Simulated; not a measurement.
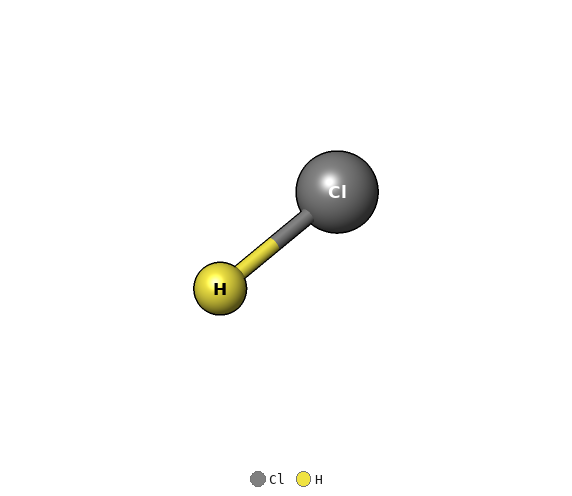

Harmonic vibrations computed with RKS PBE0-D4/def2-TZVP at a stationary point of the same level.

**Is this a minimum or a saddle point?**

A minimum: no imaginary frequency, and the lowest mode lies at 2997 cm⁻¹.

**How many vibrational modes are there, and where do they lie?**

1 modes: 2997 cm⁻¹.

Timing: the PBE0-D4/def2-TZVP vibrational analysis behind this (2 atoms in its input) took 1.1 s of wall time on 4 threads (processor not recorded). The program was a development build.
